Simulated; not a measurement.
CmI$_{3}$: band-structure calculation

- system: CmI$_{3}$ (Pm-3m, 4 atoms in the cell)
- method: DFT PBE, scalar-relativistic, plane waves, PAW, spin-polarised

The structure was built on a prototype by a generator; it need not be a known phase. Figures and captions count atoms from 1; the log counts them from 0 in places.

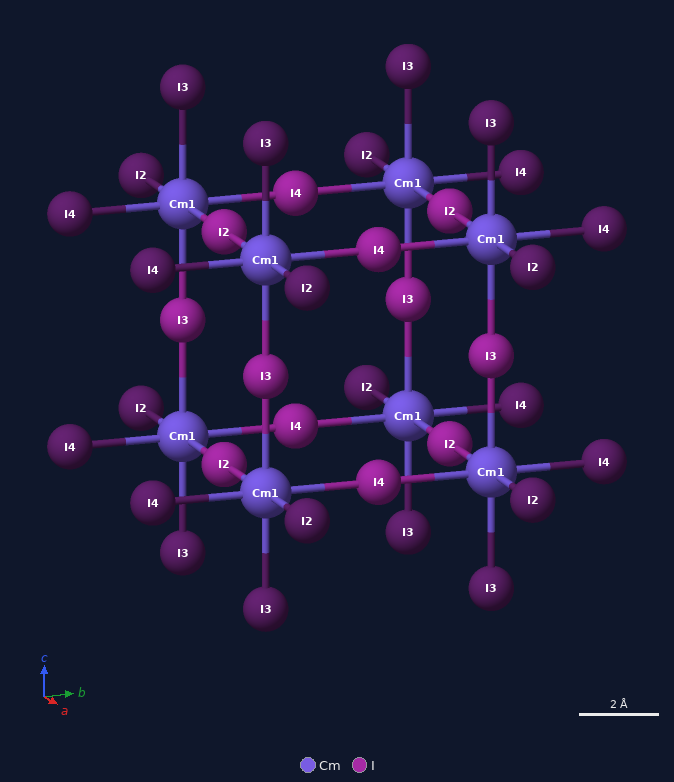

**Figure 1.** The input geometry (ball-and-stick view of the cell of the calculation, seen slightly off an axis; neighbours outside the cell are drawn fainter; atoms are numbered from 1 in the order of the input).

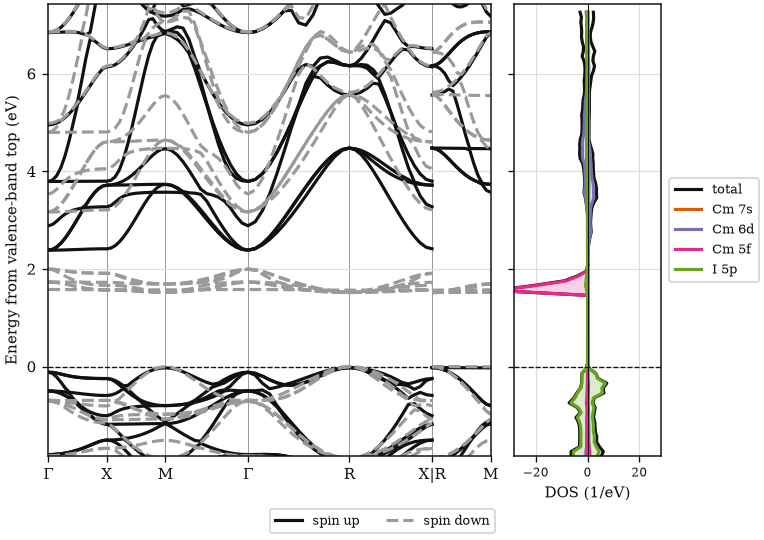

**Figure 2.** Band structure along Γ–X–M–Γ–R–X|R–M and density of states (projected on Löwdin-orthogonalised atomic shells), with energies from the valence-band top. There is a gap of 1.52 eV on this path, direct, at R.

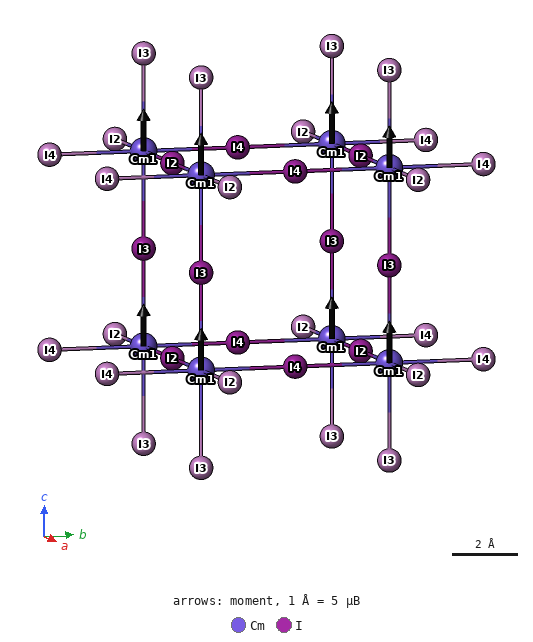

**Figure 3.** Magnetic moments of the sites as black arrows (ball-and-stick view of the cell of the calculation, seen slightly off an axis; neighbours outside the cell are drawn fainter; atoms are numbered from 1 in the order of the input); small moments hardly show. The run is collinear, so the axis drawn is arbitrary. Site moments: Cm1 (6.71 μB). They are counted near the atoms and needn't add up to the moment of the cell.

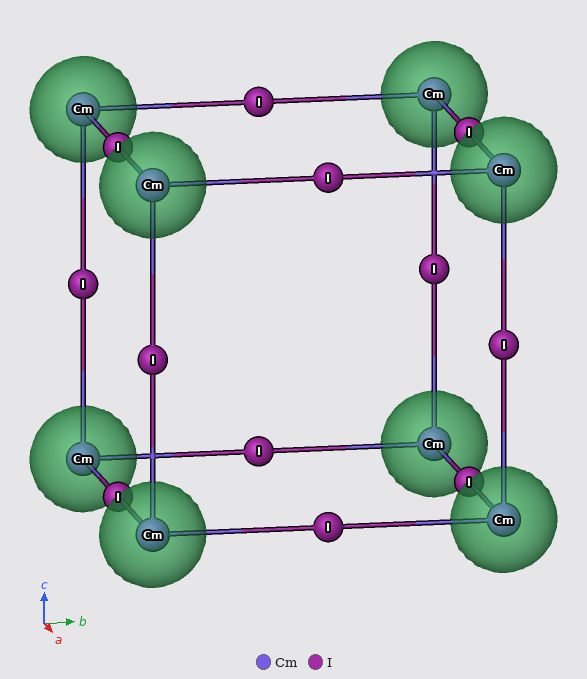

**Figure 4.** Isosurface of the magnetisation density (up minus down) at +0.4 e/Å³ (green), seen slightly off an axis. Sticks mark near contacts. The outline is the cell set on symmetry axes. The cell of the calculation (4 atoms) carries 7.0 μB net. The fields are those of the smooth PAW valence density.

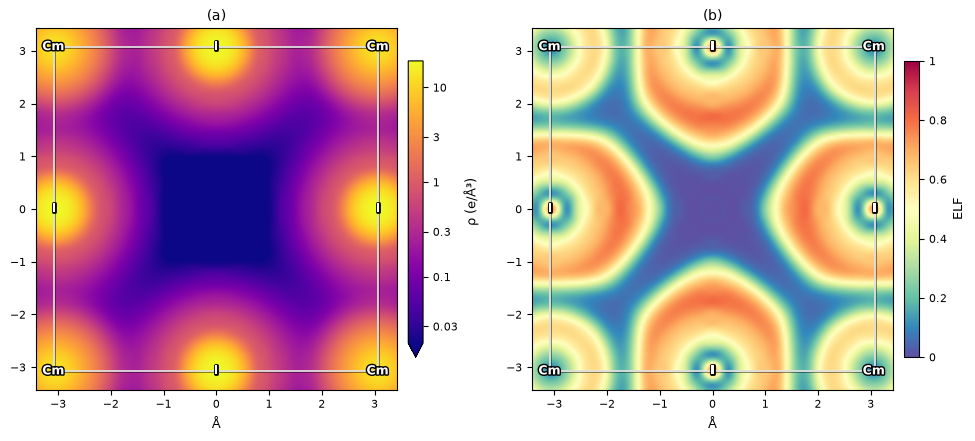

**Figure 5.** (a) valence charge density (pseudo); (b) electron localisation function on the (010) plane of the conventional cell. The plane passes through Cm and I nuclei. Cm–I (3.07 Å): the density is about 0.26 e/Å³ at the midpoint; the ELF peaks at about 0.70 in the valence shell of I, 1.2 Å from its nucleus, and drops to about 0.20 between the two atoms. Away from the nuclei the density in this plane falls to 0.003 e/Å³ at its lowest. The strong features right at Cm lie inside the PAW spheres (semicore, d or f shells) and say nothing about bonding.

These pictures come from the run below.

The input
```yaml
crystal:
  lattice:
    - [6.1495395414, 0.0, 0.0]
    - [0.0, 6.1495395414, 0.0]
    - [0.0, 0.0, 6.1495395414]
  atoms:
    - { symbol: Cm, position: [0.0, 0.0, 0.0], spin: 7.39 }
    - { symbol: I, position: [0.5, 0.0, 0.0] }
    - { symbol: I, position: [0.0, 0.0, 0.5] }
    - { symbol: I, position: [0.0, 0.5, 0.0] }
basis:
  ecutwfc: 420
  ecutrho_ratio: 4
kpoints:
  mp_grid: { grid: [4, 4, 4] }
  band_path:
    path:
      - [[0.0, 0.0, 0.0], [0.0, 0.5, 0.0], [0.5, 0.5, 0.0], [0.0, 0.0, 0.0], [0.5, 0.5, 0.5], [0.0, 0.5, 0.0]]
      - [[0.5, 0.5, 0.5], [0.5, 0.5, 0.0]]
    npoints: 14
hamiltonian:
  xc: pbe
scf:
  occupations: { method: gaussian, width: 0.05 }
  lower_state_search: "off"
  n_extra_bands: 21
output:
  forces: true
  stress: true
  eigenvalues: true
  populations: true
  hubbard: { sites: [{ species: Cm, l: f }] }
  dos: { projected: true, de: 0.02, nscf_kmesh: { grid: [6, 6, 6] } }
  bader: true
  write_density: true
  write_potential: true
  elf: true
  volumetric_format: npy
magnetization:
  spin_polarized: true
checkpoint:
  read: start.run
  write: ck
  compress: false
  write_wavefunctions: false
  write_every: 100000
```

Launched with:
```bash
dft run input.yaml --threads 2 --pin off --max-ram 3072MiB --backend cpu --events-out ev --progress --plain --runs-dir out
```

The program's output
```
Cm: projections on atomic orbitals take those of the free atom [Xe 4f14 5d10] 5f7 6s2 6p6 6d1 7s2, of charge +0.00 (hamiltonian.pseudopotentials.projection_atoms); the dataset's partial waves leave at most 1.5e-4 of an orbital's norm unspanned inside its sphere
scf.n_extra_bands = 21 over 35 filled bands (N_el = 69.0): the run solves 56 bands
Engine: dft, aarch64-unknown-linux-gnu
Pseudopotentials: kind: paw
Pseudopotential: Cm, paw, valence charge 18, recommended cutoff 420 eV (normal), Cm.paw
Pseudopotential: I, paw, valence charge 17, recommended cutoff 420 eV (normal), I.paw
Functional definition: PBE
  parameter kappa = 0.804
  parameter beta = 0.06672455060314922
  exchange = pbe_x(kappa = kappa, mu = beta*pi^2/3)
  correlation = pbe_c(beta = beta)
Crystal: 4 atoms, lattice volume = 232.556 Å³
Basis set: ecut = 420 eV, 4553 PW (Γ), exchange–correlation on 90×90×90 points (8 copies of the dense FFT grid, shifted against one another)
Bands: 56, of which v1, the nominal top of the filled ones, is band 35 counted from 1 (34 counted from 0)
Symmetry: 48 space group operations
Space group: Pm-3m (ITA 221), of the structure as read, at distance tolerance 6.1e-5 Å
Magnetic group: BNS 221.92 (UNI 1594), of the structure as read, at distance tolerance 6.1e-5 Å
k-points: 10 of 64
Non-local potential: Cm, projectors of the file, l = 0: 3, l = 1: 2, l = 2: 2, l = 3: 3
Non-local potential: I, projectors of the file, l = 0: 2, l = 1: 2, l = 2: 2, l = 3: 2
PAW form: soft (Blöchl's): semilocal exchange-correlation on the pseudo side does not see the compensation charge
PAW one-centre angular grid: Cm, 590 points (default); XC on 64 Gauss nodes
PAW one-centre angular grid: I, 590 points (default); XC on 64 Gauss nodes
Initial density: read from a saved state, or passed on in memory by an earlier SCF of this step, an earlier step, the calling program or the single point that the run made first
Stability of the state it starts from, as read at its close in the collinear treatment: not read negative (Ritz values of 1 − χ₀K, real part plus size of imaginary part, from 0.89 to 1.0, by its mixing steps under the symmetry group of the SCF that read it); its run was given moments
Starting moments: Σ|m| = 7.39 μB on 1 of 4 sites; this step starts from the density that it was given
Initial wavefunctions: pseudopotential atomic-orbital guess
Functional: x = pbe(κ = 0.804, μ = 0.2195149727645171), c = pbe(β = 0.06672455060314922)
iter 1 solved again at ethr=2.97e-7 eV; its pass at ethr=3.10e-3 eV (dr2=2.05e-4 eV) is discarded
SCF iter   1: F=—  HF=-38737.956715 eV  |F-HF|=—  |Δ(HF+E_count)|=         —  Δρ=8.14e-7 (↑8.14e-7 ↓7.63e-7)  dr2=2.56e-9  dr2_m=5.73e-10  M=7.000 μB ∫|m|=7.026 μB  β_m=0.30  ethr=2.97e-7  ⟨swp⟩=4.9  Hψ=8713  notcnv=0
eigensolver tolerance schedule: the retry pair's looser diagonalisation over-reported the residual by 80066.11 of it (diagonalisation noise at an unbounded share of the residual, at the tolerance the schedule requests for it); recorded, not acted on — ethr = c·dr2/N_el stays at c = 1.0e-1
preconditioner: auto → Resta (q_TF=auto, 2.228 Å⁻¹)  ε∞=2.8  [insulator: Δε(μ)=1.516 eV  Ē_g=10.030 eV  σ=0.050 eV  W_gap=1.00  n_scr=32 (ndim 8)  ℏωp=13.6 eV  f_vac=0.337  D(μ)=0.00/eV (n_scr^D=0)  ε∞_Penn≈2.8  vacuum switching on, ρ_ref=7.3e-3 e/Å³]
spin=Collinear: Resta preconditioning applied to the charge; magnetization (m = ρ↑ − ρ↓) channel mixes plain (no charge-response kernel on spin).
SCF iter   2: F=—  HF=-38737.956680 eV  |F-HF|=—  |Δ(HF+E_count)|=   3.56e-5  Δρ=4.51e-7 (↑2.81e-7 ↓4.51e-7)  dr2=8.05e-10  dr2_m=9.78e-11  M=7.000 μB ∫|m|=7.026 μB  β_m=0.31  ethr=3.70e-12  ⟨swp⟩=16.6  Hψ=8593  notcnv=0
SCF iter   3: F=-38737.956680 eV  HF=-38737.956680 eV  |F-HF|=3.93e-10  |Δ(HF+E_count)|=  9.46e-11  Δρ=3.05e-7 (↑2.04e-7 ↓3.05e-7)  dr2=3.87e-10  dr2_m=5.58e-11  M=7.000 μB ∫|m|=7.026 μB  ethr=1.17e-12  ⟨swp⟩=4.9  Hψ=4226  notcnv=0
SCF 1 converged in 3 iterations: F = -38737.956680 eV  dr2 = 3.87e-10
  greatest PAW one-centre occupation: 0.999 electrons in one spin orbital (limit 2), on the I atom at site 3 (counted from 0), in its partial waves of l = 2
NSCF: frozen V_eff on 86 k-points
NSCF: frozen V_eff on 20 k-points
WARN: The output density's exchange-correlation potential varies sharply where the density is thin. Do not read a vacuum level from v_tot or v_xc, or from such a field of the output density. On a cell that repeats whose density bears no net charge and no dipole along the vacuum's axis use v_es (v_loc + v_h of the components); under efield.dipole_correction with no amplitude use v_es + v_field, which holds any external_charges[].barrier, or the levels of the report's work_function block, which leave it out; under a non-zero efield.amplitude the vacuum is tilted and has no level; on a cell that repeats and bears such a dipole with no correction it is tilted too, and efield.dipole_correction with no amplitude gives each side of its ramp a level where efield: is served; in a cell that repeats whose density bears a net charge (total_charge, or a fill off its count) it is curved and has none; of a slab under crystal.periodic whose density bears no net charge use v_es, which has a level on each side, short of where the two are joined; of another it falls or rises all the way out and has none; of a slab beside external_charges read slab_vacuum_level instead, which it has where they leave it neutral. The grid or the basis barely resolves most such structure, and the values can differ between equally converged runs; as a rule a tighter scf.convergence.dr2_threshold does not remove it. Where the density itself ripples (under the LDA too) a higher basis.ecutwfc lessens it. The files hold the spikes' plane waves up to the density's cutoff. Files: v_tot_of_output_density and the like, and their columns of v_z.tsv (output.write_potential); v_xc_of_output_density and the like, and their columns of v_comp_z.tsv (output.write_potential_components). Measured: with its Gaussian average of σ = 0.25 Å subtracted twice, the exchange-correlation potential is over 0.1 eV at 320 of the grid points where the equally averaged density (valence and model cores) is under 1e-3 e/Å³, and 0.841 eV at the most among them, at an averaged density of 1.8e-4 e/Å³. The input density's (outcome.potential() and, of a run that writes arrays, v_tot and v_xc) is over 0.1 eV, so measured, at 344 points of its own thin density, 0.857 eV at the most. See output.write_potential in the manual, Limitations
SCF converged after 3 iterations
Magnetization: 7.0000 μB (38.0000 up, 31.0000 down)
Absolute magnetization: 7.0255 μB (∫|ρ↑−ρ↓|, with the PAW one-centre terms)
Spin contamination: 0.0149 ħ² per cell (⟨S²⟩ above its minimum at these occupations)
Per-site moments (μB) at R_I (Å): [(6.714957795212068, 1.2683425304137501), (0.01442620625313317, 1.2683425304137501), (0.014426206253136769, 1.2683425304137501), (0.01442620625313753, 1.2683425304137501)]
Free energy (F): -38737.956680 eV
Harris-Foulkes:  -38737.956680 eV  (|F-HF|=3.93e-10)
Internal energy: -38737.956680 eV  (E = F + TS)
E sigma→0 (E₀):  -38737.956680 eV
Fermi energy:    2.991560 eV
--- Per-component energies (eV) ---
  E_band       = -1480.111142
  E_kinetic    = 918.479328
  E_local      = -11217.033961  (includes V_loc(G=0)·N_el)
  E_nonlocal   = 517.774028
  E_hartree    = 5305.857076
  E_xc         = -556.842168
  E_vxc        = -573.467330  (∫ρ·V_xc dr)
  E_paw        = -28361.010768  (= ΣΔE_a)
  E_vpaw       = -1737.577316  (= ΣTr[D̂ρ^β])
  E_aug_tail   = 0.000022  (compensation charges beyond the density's cutoff)
  E_ewald      = -5345.180236
  E_smearing   = -0.000000  (= −TS)
  E_closure    = 0.000000  (closes the sum)
  Σ components = -38737.956680   (vs F -38737.956680, Δ=0.00e0)
--- Forces (eV/Å), atoms counted from 1 ---
  atom   1  Cm    -0.00000000     0.00000000     0.00000000
  atom   2  I      0.00000000    -0.00000000     0.00000000
  atom   3  I      0.00000000    -0.00000000    -0.00000000
  atom   4  I      0.00000000    -0.00000000     0.00000000
  max |Σ_I F_I| component: 3.86e-29 eV/Å
--- Stress (GPa, compression-positive) ---
        0.000915       0.000000       0.000000
        0.000000       0.000915      -0.000000
        0.000000      -0.000000       0.000915
  P = ⅓ Tr σ = 0.0009 GPa (0.009 kbar)
--- Band table (eV; the first three rows and the last of 20) ---
  k-point 0 ↑: bands = ["-49.0192", "-41.4169", "-41.4169", "-41.4164", "-41.3796", "-41.3796", "-41.3796", "-41.3789", "-41.3789", "-41.3789", "-41.3017", "-41.3017", "-41.3017", "-41.3017", "-41.3017", "-41.3014", "-19.0011", "-19.0011", "-19.0011", "-9.3534", "-8.9495", "-8.9495", "-0.4461", "-0.4461", "-0.4461", "-0.1734", "-0.1734", "-0.1734", "-0.0696", "0.4299", "0.4299", "0.4299", "1.7334", "1.7334", "1.7334", "2.1179", "2.1179", "2.1179", "4.6172", "4.6172", "4.6172", "5.1180", "6.0250", "6.0250", "7.1835", "9.0752", "9.0752", "11.6756", "11.6756", "11.6756", "12.2408", "12.2408", "12.2408", "13.4495", "13.8539", "13.8539"]
  k-point 1 ↑: bands = ["-49.0192", "-41.4170", "-41.4169", "-41.4165", "-41.3796", "-41.3795", "-41.3795", "-41.3790", "-41.3790", "-41.3789", "-41.3017", "-41.3017", "-41.3017", "-41.3017", "-41.3016", "-41.3014", "-19.0062", "-19.0009", "-19.0009", "-9.2833", "-8.9484", "-8.9117", "-0.5583", "-0.4457", "-0.4457", "-0.1762", "-0.1575", "-0.1575", "-0.0699", "0.0650", "0.5231", "0.5231", "1.4530", "1.4530", "1.4842", "1.6861", "2.0132", "2.0132", "4.6313", "5.2612", "5.2612", "5.4609", "6.0278", "7.6023", "7.6649", "9.0785", "9.6324", "11.0246", "11.0246", "11.2795", "11.6252", "11.7340", "11.7340", "13.2764", "13.5650", "13.9708"]
  k-point 2 ↑: bands = ["-49.0191", "-41.4172", "-41.4169", "-41.4166", "-41.3796", "-41.3793", "-41.3793", "-41.3793", "-41.3793", "-41.3789", "-41.3017", "-41.3017", "-41.3017", "-41.3017", "-41.3016", "-41.3015", "-19.0112", "-19.0007", "-19.0007", "-9.2249", "-8.9473", "-8.8562", "-0.8463", "-0.4452", "-0.4452", "-0.1790", "-0.1646", "-0.1422", "-0.1422", "-0.0701", "0.7274", "0.7274", "1.0509", "1.0509", "1.2254", "1.6406", "1.9875", "1.9875", "4.6456", "5.5060", "5.9496", "5.9496", "6.0305", "8.3723", "8.7436", "10.6228", "10.6689", "10.6886", "10.6886", "10.6981", "10.6981", "10.9935", "11.4147", "11.4934", "12.3141", "12.7344"]
  k-point 9 ↓: bands = ["-45.2729", "-41.4178", "-41.4178", "-41.4178", "-41.3786", "-41.3786", "-41.3786", "-41.3785", "-41.3785", "-41.3785", "-41.2970", "-41.2969", "-41.2969", "-41.2969", "-41.2969", "-41.2969", "-16.3627", "-16.3627", "-16.3627", "-8.7739", "-8.7739", "-8.7739", "-1.5560", "-0.0830", "-0.0830", "0.3557", "0.3557", "0.3557", "2.2338", "2.2338", "2.2338", "3.7498", "3.7498", "3.7498", "3.7565", "3.7565", "3.7565", "3.7988", "7.8077", "7.8077", "7.8077", "7.8515", "8.6735", "8.6735", "8.6735", "10.9168", "10.9168", "10.9168", "11.4321", "11.4321", "11.4784", "11.4784", "11.4784", "12.3006", "12.4502", "12.4502"]
--- Löwdin populations: 4 sites ---
  site symbol       q [e]    m [muB]
     0     Cm     17.6274     6.9315
     1      I     17.0916     0.0186
     2      I     17.0916     0.0186
     3      I     17.0916     0.0186
  spilling = 0.001418 (of n_electrons = 69.000000)
--- Bader charges: 4 sites ---
  site symbol  charge [e]  shift [e]    m [muB]
     0     Cm      1.6896     0.0000     6.8524
     1      I     -0.5632     0.0000     0.0492
     2      I     -0.5632     0.0000     0.0492
     3      I     -0.5632     0.0000     0.0492
  estimated error of the sums over rays = 3.8e-4 e
--- Occupation matrices: 1 shell (Löwdin-built; ε = 2.00e-2, provisional) ---
  Cm0 f_5F: site group Oh (m-3m)
  Cm0 f_5F up     Tr n = 6.9929  λ = 0.998 0.998 0.998 0.999 0.999 0.999 1.000  [7× z3 0.14 (T1u 0.43) T1u(0.43)]
  Cm0 f_5F dn     Tr n = 0.2522  λ = 0.000 0.028 0.028 0.028 0.056 0.056 0.056  [xyz 1.00 (A2u 1.00) A2u(1.00) | 3× z(x2-y2) 0.33 (T2u 1.00) T2u(1.00) | 3× z3 0.33 (T1u 1.00) T1u(1.00)]
  Tr n, λ and their labels are of the run-group-symmetrised matrices; stabiliser: 48 of 96 elements of G0×{1,Θ} (closed), max defect 3.9e-15 at τ = 4.2e-3
```

File populations.tsv
```
# site	symbol	l	j	q_up	q_dn
# orbitals = lowdin
# n_electrons = 69.000000
# spilling = 0.001418
# projection_atom_Cm: [Xe 4f14 5d10] 5f7 6s2 6p6 6d1 7s2
0	Cm	0_6S	-	0.994250	0.995666
0	Cm	0_7S	-	0.272203	0.247505
0	Cm	1_6P	-	2.994780	2.991246
0	Cm	2_6D	-	1.025315	0.861393
0	Cm	3_5F	-	6.992895	0.252166
1	I	0_5S	-	0.932352	0.931026
1	I	1_5P	-	2.623373	2.606214
1	I	2_4D	-	4.999338	4.999268
2	I	0_5S	-	0.932352	0.931026
2	I	1_5P	-	2.623373	2.606214
2	I	2_4D	-	4.999338	4.999268
3	I	0_5S	-	0.932352	0.931026
3	I	1_5P	-	2.623373	2.606214
3	I	2_4D	-	4.999338	4.999268
```

Summary

```tsv
quantity	value
outcome	converged
space group (tolerance 0.01 Å)	Pm-3m (221)
electrons treated	69
free energy	−38737.9567 eV
Fermi energy	2.992 eV
gap on the k-point mesh	1.52 eV
gap on the band path	1.52 eV
net moment of the cell	7.00 μB
integrated absolute moment	7.03 μB
pressure	0.00 GPa
largest force (length of the vector)	under 0.001 eV/Å
hardware	2 threads of Arm Neoverse V2, 24 GiB of memory available, shared host
wall time	48 s (CPU time 95 s)
peak memory	1.2 GiB
```

Remarks

The electronic state found may not be the lowest one. Warnings of the run: the exchange-correlation potential is rough where the density is thin. Spin–orbit coupling is left out, which matters for Cm.
